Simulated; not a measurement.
| atom | x (Å) | y (Å) | z (Å) |
| --- | --- | --- | --- |
| C | -0.3068 | -0.4131 | 1.1102 |
| B | -1.3927 | 0.2211 | 1.6891 |
| Br | -2.6702 | -0.3180 | -1.1982 |
| Cl | 0.7862 | -0.1441 | -1.9375 |
| Si | -0.5853 | -0.9645 | -0.6066 |
| H | -2.3239 | 0.7525 | 2.1655 |
| H | 0.6551 | -0.6039 | 1.5819 |
| H | -0.5231 | -2.4240 | -0.8294 |

Geometry: B3LYP/6-31G*.

Level of theory: isolated molecule in a Gaussian basis; Kohn-Sham density functional theory, functional PBE0.

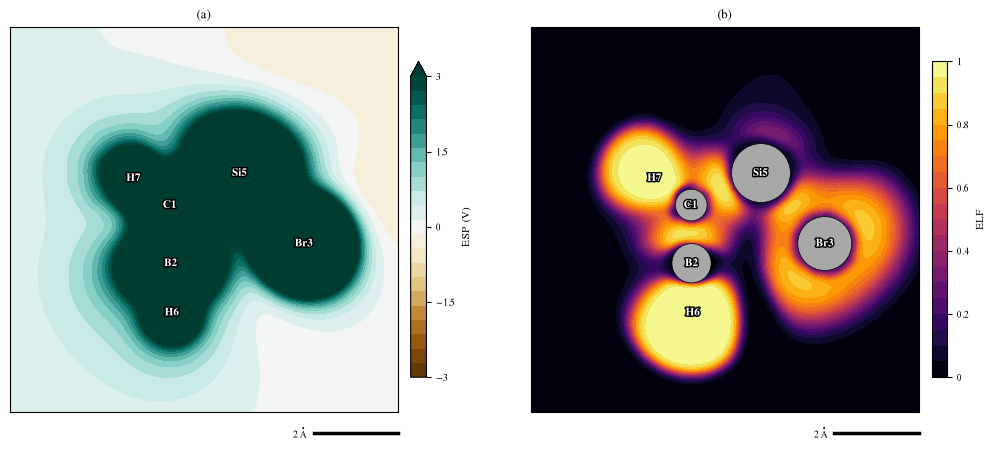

CH3BBrClSi. (a) electrostatic potential; (b) ELF on the plane of atoms Si5, C1 and H7. Grey discs cover the atomic cores in the ELF map.

Q: Describe what can be read from this map.

A: Atoms in the plane: C, B, Br, Si and H. C–B (1.38 Å): the ELF peaks at about 0.90 between the atoms, as expected for localised, covalent bonding. C–Si (1.82 Å): the ELF peaks at about 0.95 between the atoms; a covalent bond. Si–Br (2.26 Å): the ELF peaks at about 0.85 between the atoms, as expected for a polar covalent bond. C–H (1.09 Å): the ELF climbs to about 1 towards the hydrogen, as it does in any bond to H (a covalent bond by its length). B–H (1.17 Å): the ELF climbs to about 1 towards the hydrogen: an ordinary covalent bond to hydrogen. The ELF also peaks beside Br3, away from the bonds: lone-pair regions. Outside the dense part of the molecule the potential is most negative (−0.3 V) near Br3.

Run time: the run behind this (8 atoms in its input) took 12 s on 2 threads of Arm Neoverse V2. Command: `dft run input.yaml --threads 2 --pin off --max-ram 4350MiB --events-out events.jsonl --progress --plain --runs-dir runs`. The host was shared, and the program was a development build.
